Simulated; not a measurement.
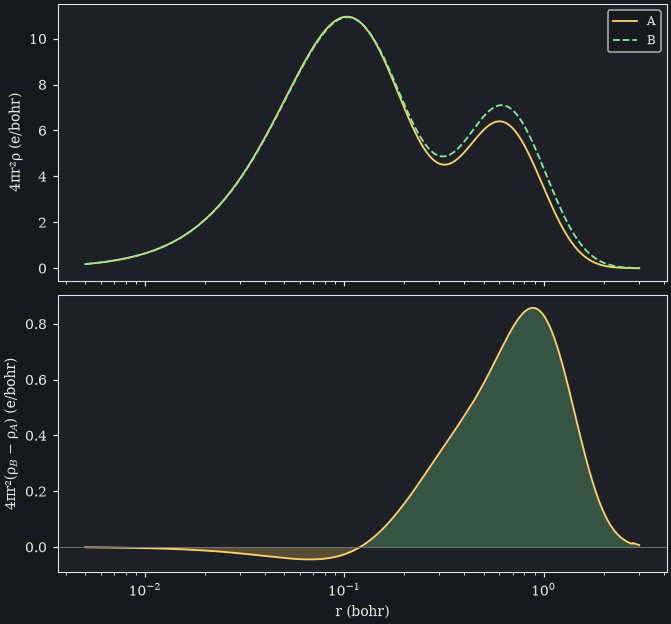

Two charge states of neon were computed: Ne²⁺ in [He] 2s2 2p4 (both spins equally filled); Ne³⁺ in [He] 2s2 2p3 (2p: 2 up, 1 down). Computed with the in-house radial solver: non-relativistic Kohn-Sham, SCAN, spin-polarised, spherical densities, point nucleus.

The plot shows both radial densities and the radial density of run B less that of run A; on the logarithmic r axis, areas aren't charges.

Which run is A and which is B? Where does the charge move?

Answer. A is Ne³⁺ in [He] 2s2 2p3 (2p: 2 up, 1 down); B is Ne²⁺ in [He] 2s2 2p4 (both spins equally filled). B holds 1.0 electrons more than A where the difference is positive (most at r = 0.88 bohr) and hardly less anywhere, a net change of +1. The energy of B less that of A is −67.0 eV.

Timing: of two timed runs behind this, the shorter took 0.06 s of wall time and the longer 0.07 s, on one thread (processor not recorded).
